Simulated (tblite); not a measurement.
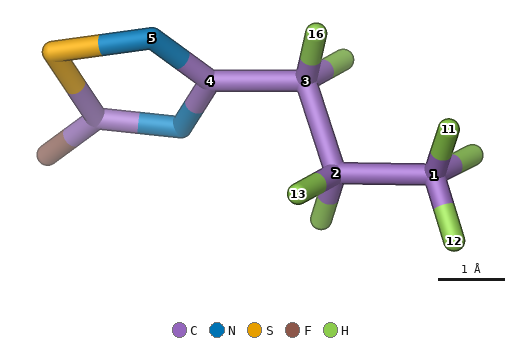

Fig. 1: The input geometry (stick view, seen at a tilt; atoms are numbered from 1 in the order of the input).

Molecular dynamics of C5H7FN2S (part 1 of 3)

The run: molecular dynamics of C5H7FN2S. Method and program: GFN2-xTB Langevin dynamics, gas phase (tblite 0.8.0).

### Output
```
t/fs     T/K      E/eV
    0.0   244.0   -764.80965
   25.0    90.2   -764.51504
   50.0   193.0   -764.60046
   75.0   202.9   -764.48613
  100.0   226.1   -764.40822
  125.0   247.3   -764.43825
  150.0   237.2   -764.32716
  175.0   223.5   -764.42161
  200.0   200.8   -764.28255
  225.0   249.7   -764.32713
  250.0   309.5   -764.28421
  275.0   276.2   -764.22753
  300.0   364.2   -764.39400
  325.0   278.5   -764.26600
  350.0   293.1   -764.16703
  375.0   309.7   -764.35648
  400.0   221.4   -764.33272
  425.0   266.9   -764.38678
  450.0   293.1   -764.41132
  475.0   293.9   -764.25742
  500.0   266.1   -764.32149
  525.0   274.8   -764.38890
  550.0   300.1   -764.30871
  575.0   272.8   -764.30412
  600.0   207.4   -763.94631
  625.0   405.2   -764.30862
  650.0   256.1   -764.12645
  675.0   404.7   -764.28887
  700.0   305.0   -764.05589
  725.0   376.3   -764.32909
  750.0   224.9   -764.18692
  775.0   275.3   -764.21608
  800.0   270.5   -764.19634
  825.0   283.5   -764.27920
  850.0   253.2   -764.30079
  875.0   259.9   -764.27298
  900.0   344.3   -764.25668
  925.0   387.7   -764.26824
  950.0   370.9   -764.11711
  975.0   344.5   -764.30747
 1000.0   321.2   -764.35761
```

### Trajectory as extended XYZ (Å, eV, eV/Å), 41 frames, from step=0 to step=40
```
16
Properties=species:S:1:pos:R:3:forces:R:3 step=0 time_fs=0.0 energy=-764.80965 temperature=244.0
C    -2.5694    0.2398    0.2714   -0.0033  -0.0028   0.0014
C    -1.0844    0.3835    0.5741    0.0007  -0.0003   0.0016
C    -0.2591   -0.6585   -0.1903    0.0018   0.0012   0.0007
C     1.1889   -0.4792    0.0801    0.0036  -0.0012   0.0000
N     1.8879   -1.3713    0.7252    0.0023   0.0072  -0.0018
S     3.4400   -0.8914    0.8969   -0.0018  -0.0013  -0.0005
C     3.0568    0.5815    0.0411    0.0023   0.0017   0.0016
F     3.9564    1.5069   -0.1921   -0.0036  -0.0015   0.0008
N     1.8295    0.6497   -0.3236   -0.0009  -0.0075   0.0004
H    -2.7604    0.3783   -0.7904    0.0063   0.0008   0.0067
H    -2.9226   -0.7481    0.5583   -0.0058   0.0029  -0.0033
H    -3.1405    0.9826    0.8228   -0.0001  -0.0024  -0.0014
H    -0.9146    0.2572    1.6453    0.0029   0.0013  -0.0001
H    -0.7400    1.3797    0.2921   -0.0028   0.0004  -0.0033
H    -0.4301   -0.5344   -1.2615   -0.0014  -0.0001  -0.0019
H    -0.5460   -1.6672    0.1068   -0.0001   0.0016  -0.0009
16
Properties=species:S:1:pos:R:3:forces:R:3 step=1 time_fs=25.0 energy=-764.51504 temperature=90.2
C    -2.6035    0.2425    0.2597   -0.9848  -1.6281   0.0614
C    -1.1548    0.4041    0.6176    0.8095  -0.2580  -0.1172
C    -0.2803   -0.6252   -0.1552   -0.4540   0.2292  -0.2537
C     1.1691   -0.5236    0.0758    0.5159  -0.5224   0.8091
N     1.9050   -1.3822    0.7247   -0.2321  -0.7692   0.3936
S     3.4702   -0.9166    0.8545   -0.4878  -0.2312  -0.0787
C     3.0310    0.5146   -0.0437    2.4551   0.4735   0.9325
F     3.9237    1.4903   -0.1443   -0.3734  -0.2456  -0.4095
N     1.8308    0.5547   -0.3740   -1.6970   1.4680  -1.0344
H    -2.7828    0.1799   -0.8167    0.2276   0.1076   0.0943
H    -2.9293   -0.7615    0.6857    0.0635   1.2118  -0.4512
H    -3.2561    1.0241    0.6435    0.2341  -0.0698   0.1897
H    -1.0484    0.2803    1.6943    0.1714  -0.1271   0.0487
H    -0.7848    1.3850    0.3641    0.0749   0.4451  -0.1180
H    -0.3470   -0.3947   -1.2117   -0.4274   0.1542  -0.4227
H    -0.6579   -1.6309   -0.0263    0.1046  -0.2380   0.3561
16
Properties=species:S:1:pos:R:3:forces:R:3 step=2 time_fs=50.0 energy=-764.60046 temperature=193.0
C    -2.6706    0.3130    0.3192   -0.9005  -0.6485   0.2955
C    -1.2072    0.3873    0.6749    1.1640  -0.1491  -0.8156
C    -0.3648   -0.6702   -0.1036    0.7447  -0.1279   0.6279
C     1.1199   -0.5487    0.0920    0.8435   0.3083   0.6871
N     1.8379   -1.4374    0.7561    0.0502   0.8186  -0.4335
S     3.4153   -0.9438    0.8699   -0.3837  -0.2989   0.1110
C     3.0292    0.5191    0.0047    0.3127   0.2935  -0.1646
F     3.9194    1.4884   -0.2474   -0.7216  -0.9085   0.1852
N     1.8028    0.5539   -0.3557   -0.7317   0.1655  -0.0290
H    -2.8859    0.3551   -0.7443    0.4281   0.0300  -0.1883
H    -3.1054   -0.6484    0.6666    0.1780   0.6328  -0.0115
H    -3.2250    1.1507    0.7525    0.1355  -0.2720   0.2018
H    -1.0102    0.2072    1.7388   -0.2822   0.2229  -0.1995
H    -0.8210    1.3688    0.3817   -0.0002  -0.0077   0.2340
H    -0.4651   -0.6137   -1.1778   -0.6038   0.0933  -0.2547
H    -0.6112   -1.6574    0.2813   -0.2330  -0.1524  -0.2459
16
Properties=species:S:1:pos:R:3:forces:R:3 step=3 time_fs=75.0 energy=-764.48613 temperature=202.9
C    -2.6794    0.3921    0.3699    0.8449   1.0711   0.4626
C    -1.1805    0.3513    0.6828    0.4265   0.5831  -0.3310
C    -0.4047   -0.7281   -0.0831    0.8509   0.3336  -0.4985
C     1.0631   -0.4882    0.1495    0.1020  -0.2322   0.1804
N     1.7903   -1.3941    0.7753   -1.2919   0.2979  -0.2971
S     3.3317   -0.9755    0.9202    0.3318   0.9669  -0.7715
C     2.9570    0.4936   -0.0161   -1.3521   0.0065   0.4504
F     3.8188    1.4087   -0.3057    0.9618   0.5303  -0.1310
N     1.6933    0.6568   -0.2830    0.8829  -1.8484   0.5229
H    -2.8910    0.7009   -0.6319    0.2847   0.1318  -0.7688
H    -3.1505   -0.5355    0.5024   -0.5598  -1.1725   0.5060
H    -3.1131    1.1672    0.9935   -0.2537  -0.1688   0.2878
H    -0.9365    0.1968    1.7554   -0.5663   0.1183  -0.4992
H    -0.7581    1.3418    0.3959   -0.1774  -0.5413   0.2051
H    -0.5231   -0.6547   -1.2056   -0.3285  -0.2234   1.1922
H    -0.6175   -1.7168    0.3391   -0.1558   0.1471  -0.5102
16
Properties=species:S:1:pos:R:3:forces:R:3 step=4 time_fs=100.0 energy=-764.40822 temperature=226.1
C    -2.6182    0.5022    0.3768   -0.7271  -0.0370   0.4070
C    -1.1333    0.3878    0.7118   -1.4983  -0.3385  -0.3064
C    -0.5016   -0.7388   -0.0420    1.6760  -0.3876  -1.1443
C     0.9456   -0.5490    0.2116    1.8878   0.5714   0.4808
N     1.6758   -1.3740    0.9327   -0.0415  -0.0013  -0.8478
S     3.2576   -0.9401    0.9097   -0.0228  -0.1665   0.7025
C     2.8777    0.5215    0.0928   -2.1510  -0.0369  -1.1376
F     3.7637    1.3940   -0.3361   -0.1348  -0.1224   0.2960
N     1.5965    0.5818   -0.2405    1.1337  -0.6446   0.4112
H    -2.8047    0.9587   -0.5973    0.2244   0.0166   0.1796
H    -3.1486   -0.4713    0.3673    0.5567   0.4029   0.1149
H    -3.0944    1.1094    1.1566   -0.0319  -0.0227  -0.3423
H    -0.9868    0.1817    1.7450   -0.1514  -0.1351   1.0789
H    -0.6162    1.3015    0.5051    0.1681   0.6085  -0.3602
H    -0.5716   -0.5853   -1.1456   -0.4761  -0.3338   0.6687
H    -0.7247   -1.7718    0.2744   -0.4119   0.6269  -0.2010
16
Properties=species:S:1:pos:R:3:forces:R:3 step=5 time_fs=125.0 energy=-764.43825 temperature=247.3
C    -2.6535    0.5760    0.3754   -0.0530  -0.4545   0.2929
C    -1.1876    0.4482    0.8161   -0.5817  -0.5488  -0.4787
C    -0.4965   -0.6997    0.0752   -0.0849  -1.2019   0.3079
C     0.9414   -0.6482    0.3113    1.0096   0.2788  -0.0183
N     1.7072   -1.4891    0.9667    0.2978   1.1113  -0.3492
S     3.2781   -0.8894    0.9763   -0.7871  -0.5077  -0.0868
C     2.7611    0.4575    0.0023   -0.7431  -0.1918   0.1815
F     3.5871    1.3864   -0.3787    0.3560   0.3259  -0.1617
N     1.4952    0.4553   -0.2519    1.3484   0.0572   0.1983
H    -2.7351    1.1324   -0.5478   -0.1216   0.2461   0.0589
H    -3.1579   -0.3876    0.2214    0.5756  -0.0208  -0.1056
H    -3.2245    0.9990    1.1942   -0.0331   0.6434  -0.1678
H    -1.1746    0.1503    1.8352    0.0074   0.0122   1.1647
H    -0.6346    1.3934    0.7201   -0.2469  -0.3626  -0.2418
H    -0.6256   -0.5783   -0.9848   -0.2568  -0.0221  -0.5454
H    -0.7670   -1.7275    0.3850   -0.6865   0.6352  -0.0489
16
Properties=species:S:1:pos:R:3:forces:R:3 step=6 time_fs=150.0 energy=-764.32716 temperature=237.2
C    -2.7013    0.6328    0.3177    1.6331   0.3994  -0.1443
C    -1.2901    0.4392    0.9391   -0.1092  -1.0986   1.2082
C    -0.5928   -0.7967    0.2719    1.5690   0.2832   0.9938
C     0.9120   -0.7038    0.3630    0.6595   0.8005   0.0380
N     1.7593   -1.4873    0.9845   -0.9368  -0.1641   0.2338
S     3.2854   -0.9248    0.9580    0.1077  -0.1358  -0.1808
C     2.7255    0.4175   -0.0243    2.4938   0.6292   0.2878
F     3.5245    1.3917   -0.4570   -0.2607  -0.6049   0.2450
N     1.5036    0.3884   -0.2250   -2.7900   0.2147  -0.6251
H    -2.4614    1.0817   -0.6511   -0.6716  -0.0825   0.0344
H    -3.2358   -0.2832    0.1924   -0.0792  -0.6123  -0.0972
H    -3.3240    1.2848    0.9006   -0.0179   0.4241   0.2096
H    -1.3423    0.2214    2.0616    0.0154   0.5138  -1.3464
H    -0.6739    1.3494    0.7537   -0.4434  -0.7448   0.2486
H    -0.7974   -0.7086   -0.7568   -0.3928  -0.1526  -1.3690
H    -0.7834   -1.8079    0.6304   -0.7770   0.3307   0.2635
16
Properties=species:S:1:pos:R:3:forces:R:3 step=7 time_fs=175.0 energy=-764.42161 temperature=223.5
C    -2.6070    0.6550    0.2636    0.7017   0.7859   0.3396
C    -1.2785    0.3541    0.9907   -1.8242  -1.0120   1.0004
C    -0.5805   -0.9008    0.4579    1.3721   0.3256  -0.7692
C     0.9045   -0.6631    0.4295   -0.1317   0.5447  -0.3170
N     1.7203   -1.4618    1.0431    0.0101   0.0492  -0.3289
S     3.2811   -0.9980    0.8785   -0.3140   0.8649  -0.1625
C     2.6807    0.4614   -0.0064    1.8045  -0.4954   0.0408
F     3.5066    1.3764   -0.4567    0.0610  -0.1039   0.0763
N     1.4489    0.4548   -0.2151   -1.7524  -0.9984   0.7448
H    -2.4675    0.7809   -0.7939    0.1350  -0.2469  -0.5062
H    -3.3309   -0.1033    0.4709   -0.4035  -0.3465  -0.0337
H    -2.9695    1.6284    0.6080   -0.1385  -0.2643   0.1750
H    -1.6022    0.0667    2.0233    0.5867   0.7955  -0.3856
H    -0.6915    1.2599    0.9622    0.4376  -0.1854   0.1128
H    -0.8890   -1.0285   -0.5859   -0.0040  -0.2495   0.1096
H    -0.6718   -1.8437    1.0169   -0.5403   0.5364  -0.0959
16
Properties=species:S:1:pos:R:3:forces:R:3 step=8 time_fs=200.0 energy=-764.28255 temperature=200.8
C    -2.6195    0.5785    0.2294   -0.5190   1.3308   0.1891
C    -1.3494    0.3009    1.0204   -0.2723  -0.8208  -2.5057
C    -0.5798   -0.9298    0.5434   -0.2282  -1.2392  -1.4594
C     0.8851   -0.6806    0.4918   -0.4461   1.2019  -0.1404
N     1.7256   -1.4401    1.1012    0.2662  -1.0233   0.1294
S     3.2518   -0.9600    0.8365    0.7581  -0.6764   0.5416
C     2.6787    0.3733   -0.0680   -0.1615   0.6009   0.3587
F     3.5231    1.3051   -0.4414   -0.1370   0.1285  -0.3855
N     1.3992    0.4347   -0.1239   -0.3422  -0.2588  -0.4557
H    -2.3860    0.7242   -0.8105    0.1101  -0.5900  -0.5591
H    -3.4383   -0.1207    0.3663    0.2003  -0.1059  -0.0007
H    -2.9846    1.6036    0.4814    0.0211  -0.7570   0.3704
H    -1.5361    0.2456    2.0212   -0.4473  -0.0460   2.6454
H    -0.7200    1.0986    0.7611    0.9614   1.3797   0.1211
H    -0.9191   -1.1368   -0.5485    0.5377   0.0924   1.5681
H    -0.6895   -1.8673    1.1415   -0.3013   0.7833  -0.4172
16
Properties=species:S:1:pos:R:3:forces:R:3 step=9 time_fs=225.0 energy=-764.32713 temperature=249.7
C    -2.6438    0.5400    0.2047   -0.9420  -0.6944  -0.1557
C    -1.3740    0.3175    1.0351   -0.3572   0.2494  -1.4549
C    -0.5994   -0.9079    0.5730    0.3030  -1.4595  -0.5336
C     0.8659   -0.6772    0.5902   -0.8747   1.1330  -1.7152
N     1.6901   -1.4645    1.1358    1.9640  -1.3298   1.0903
S     3.2806   -0.9828    0.8908   -1.1738  -0.0572   0.1529
C     2.6461    0.3771   -0.0143    0.0510  -0.0088  -0.2159
F     3.5172    1.2477   -0.5145   -0.8175  -0.3064   0.0822
N     1.3594    0.3692   -0.1272    1.1548   0.9000   0.0046
H    -2.5263    0.9190   -0.8169    0.5535  -0.6532   0.1365
H    -3.2308   -0.4227    0.2174    0.5772   0.9133  -0.3431
H    -3.3126    1.2854    0.6178    0.0679   0.1417   0.6490
H    -1.6981    0.1009    2.0248   -0.0260   0.3708   0.9524
H    -0.7129    1.1869    0.9475   -0.2802  -0.0847   0.3025
H    -0.8983   -1.3371   -0.4366    0.3020   0.9290   0.8724
H    -0.6911   -1.7559    1.2532   -0.5020  -0.0432   0.1758
16
Properties=species:S:1:pos:R:3:forces:R:3 step=10 time_fs=250.0 energy=-764.28421 temperature=309.5
C    -2.7174    0.5132    0.2480    0.5689  -0.4333  -1.1337
C    -1.4713    0.2894    1.1192    0.9497   0.7514  -0.2916
C    -0.6058   -0.8876    0.5925   -1.2116  -0.9286   0.5300
C     0.8450   -0.6505    0.5876   -1.2407   1.2369  -0.2670
N     1.6567   -1.4264    1.1888    0.0925  -1.4650   0.9220
S     3.1768   -0.9986    0.9622    1.4301   0.0987  -0.1048
C     2.6267    0.3127   -0.0090    1.1206   1.9632  -1.0659
F     3.4005    1.2286   -0.6495   -0.3742  -1.1328   0.8603
N     1.3611    0.4215   -0.0838   -0.6072  -0.6903  -0.0049
H    -2.4787    0.9982   -0.7445    0.0157  -0.3975   1.1673
H    -3.1512   -0.4488   -0.0087   -0.1397  -0.1814   0.0684
H    -3.4876    1.0856    0.7145   -0.2079   0.4785   0.4570
H    -1.7181    0.1370    2.2168    0.3132   0.3459  -1.3831
H    -0.7889    1.1750    0.9368   -0.8852  -0.5840   0.8144
H    -0.8623   -1.1263   -0.4224   -0.2472   0.3769  -0.8954
H    -0.8625   -1.8476    1.0876    0.4231   0.5615   0.3271
16
Properties=species:S:1:pos:R:3:forces:R:3 step=11 time_fs=275.0 energy=-764.22753 temperature=276.2
C    -2.6905    0.5057    0.3431   -1.8136  -0.2118   0.0106
C    -1.5203    0.2283    1.1963    1.2313  -0.7252   0.6071
C    -0.6497   -0.9197    0.6059   -1.4120  -1.1243   1.6642
C     0.7882   -0.6457    0.6477   -0.5603   0.9957  -0.2157
N     1.6008   -1.4096    1.2696    0.8875  -0.6721   0.3171
S     3.1501   -0.9859    0.9685    0.3490   0.2831   0.0360
C     2.5650    0.3433    0.0050    0.2069   0.8055  -1.2381
F     3.3232    1.1416   -0.7620   -0.1383  -0.5791   0.9215
N     1.2869    0.4220   -0.0806   -0.0022  -1.1815   0.6859
H    -2.4450    0.9176   -0.6057    0.4193   0.8457  -0.5049
H    -3.1897   -0.4070    0.0649   -0.4428  -0.6213   0.2281
H    -3.4245    1.1215    0.8826    0.2738   0.0272  -0.3849
H    -1.8335   -0.0408    2.2527    0.5297   0.4383  -1.1626
H    -0.8793    1.0987    1.1555    0.0814   0.3739   0.5954
H    -0.8098   -1.1432   -0.4137   -0.6818   0.3763  -1.4226
H    -1.0003   -1.8857    1.0986    1.0723   0.9697  -0.1372
16
Properties=species:S:1:pos:R:3:forces:R:3 step=12 time_fs=300.0 energy=-764.39400 temperature=364.2
C    -2.7745    0.5267    0.3888   -1.2547  -0.9252   1.5553
C    -1.6064    0.1276    1.2759   -0.1251   0.1053  -1.1566
C    -0.7222   -0.9437    0.6248   -1.2741  -1.0616   0.4956
C     0.7092   -0.6345    0.7469    0.1229   0.1400  -1.0050
N     1.5711   -1.4150    1.3082    0.5147  -0.4965   0.1339
S     3.1187   -0.9827    0.9220   -0.3453  -0.1725   0.5152
C     2.4710    0.3380    0.0160    0.3511   0.4215  -0.4884
F     3.2626    1.1425   -0.6618   -0.0530   0.0616   0.1132
N     1.1974    0.4103    0.0022   -0.2094  -0.2107   0.1839
H    -2.4810    0.8256   -0.5487    1.0161   0.9849  -2.0057
H    -3.4805   -0.2982    0.1760    0.2127   0.2382   0.6227
H    -3.2845    1.3467    0.8905   -0.2954  -0.0968  -0.1581
H    -1.9866   -0.2305    2.2120    0.0020  -0.0051   0.5674
H    -1.0103    1.0133    1.3936    0.2700   0.4551   0.3924
H    -0.9981   -1.1188   -0.4384    0.3899   0.4609   0.4818
H    -1.0019   -1.8816    1.1408    0.6775   0.1010  -0.2475
16
Properties=species:S:1:pos:R:3:forces:R:3 step=13 time_fs=325.0 energy=-764.26600 temperature=278.5
C    -2.9396    0.5495    0.4371    0.7941  -0.8145  -0.1345
C    -1.7328    0.1055    1.3853   -0.6167   0.6329  -0.7461
C    -0.8172   -0.9378    0.6942   -1.2707   0.7383  -0.9820
C     0.6300   -0.6369    0.7582    0.1864  -0.5474  -0.0412
N     1.5159   -1.4206    1.3171   -0.6088  -1.0067   0.2057
S     3.0242   -1.0415    0.9200    0.4395   0.2851   0.0975
C     2.4282    0.3312   -0.0016   -1.1186  -0.8344   1.1270
F     3.2428    1.1899   -0.5165    0.2176   0.5792  -0.5435
N     1.1356    0.3847    0.0666    0.6962   1.3543  -1.2469
H    -2.5300    0.8655   -0.5409   -0.0409   0.0505   0.6124
H    -3.7116   -0.2271    0.1601    1.0274   0.4740   0.8393
H    -3.4450    1.3874    0.8921   -0.1287   0.0974   0.0648
H    -2.0956   -0.2480    2.3475   -0.2051  -0.2310  -0.1003
H    -1.1265    1.0020    1.6294   -0.3922  -0.3050  -0.4164
H    -1.1797   -0.9197   -0.3737    0.8995   0.0881   0.6049
H    -1.0329   -1.9389    1.0001    0.1211  -0.5609   0.6596
```

The tblite run behind this (16 atoms in its input) needed 45 s of wall time on one thread of Intel Xeon at 2.5 GHz, with a peak memory of 0.18 GiB. The host was shared with other jobs.
